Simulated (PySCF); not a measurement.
C4H13NSi

```yaml
atoms:
  - { symbol: C, position_ang: [1.8896, -0.2430, -0.4027] }
  - { symbol: Si, position_ang: [0.0441, -0.4051, -0.0450] }
  - { symbol: C, position_ang: [-0.6338, -1.9117, -0.9374] }
  - { symbol: C, position_ang: [-0.1778, -0.5640, 1.8152] }
  - { symbol: N, position_ang: [-0.8858, 0.9574, -0.6070] }
  - { symbol: C, position_ang: [-0.7390, 2.3087, -0.1301] }
  - { symbol: H, position_ang: [2.3051, 0.6677, 0.0587] }
  - { symbol: H, position_ang: [2.4517, -1.1024, -0.0011] }
  - { symbol: H, position_ang: [2.0853, -0.1884, -1.4855] }
  - { symbol: H, position_ang: [-0.5182, -1.8143, -2.0293] }
  - { symbol: H, position_ang: [-0.0983, -2.8239, -0.6308] }
  - { symbol: H, position_ang: [-1.7039, -2.0532, -0.7203] }
  - { symbol: H, position_ang: [0.2325, 0.3080, 2.3494] }
  - { symbol: H, position_ang: [-1.2425, -0.6548, 2.0803] }
  - { symbol: H, position_ang: [0.3505, -1.4539, 2.1934] }
  - { symbol: H, position_ang: [-1.2480, 0.9012, -1.5523] }
  - { symbol: H, position_ang: [-1.6834, 2.8749, -0.2107] }
  - { symbol: H, position_ang: [0.0425, 2.8989, -0.6511] }
  - { symbol: H, position_ang: [-0.4720, 2.3046, 0.9389] }
```

Geometry: PBE0-D3(BJ)/def2-SVP.

Level of theory: PySCF, PBE0/pcSseg-1, SCF density, gas phase, non-relativistic.

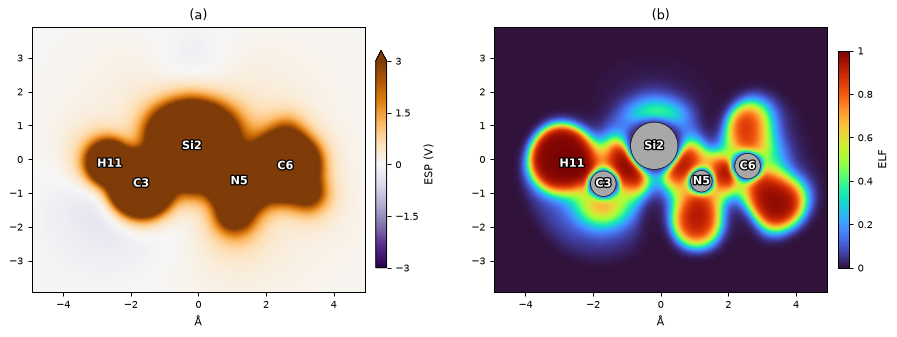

Figure 1. (a) electrostatic potential; (b) ELF on the plane of atoms C3, Si2 and N5. Grey discs cover the atomic cores in the ELF map.

Read the bonding off the picture.

Answer. The section cuts through Si, C, N and H sites. C–N (1.44 Å): the ELF peaks at about 0.90 between the atoms (a covalent bond). Si–N (1.74 Å): the ELF peaks at about 0.90 between the atoms, as expected for a shared but strongly polarised pair. C–Si (1.88 Å): the ELF peaks at about 0.95 between the atoms (a shared electron pair). C–H (1.10 Å): the ELF climbs to about 1 towards the hydrogen, as it does in any bond to H: a covalent bond by its length. In this plane, outside the dense part of the molecule, the potential is most negative (−0.3 V) near C3.

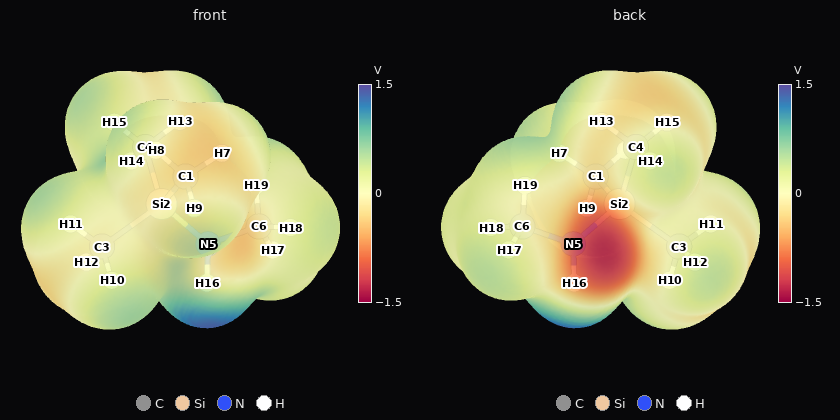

Figure 2. The electrostatic potential painted on the density surface at 0.002 e/bohr³, seen from the front and from behind; red is negative and blue positive.

Describe the electrostatic potential map.

Answer. The most negative region (about −1.3 V) lies over N5, the most positive (about +1.3 V) over H16. N5 is a likely acceptor of a hydrogen bond.

Cost: the PBE0/pcSseg-1 NMR shielding run behind this (19 atoms in its input) needed 32 s of wall time on one thread of Arm Neoverse V1, with a peak memory of 0.91 GiB. The host was shared, so the time is rough.
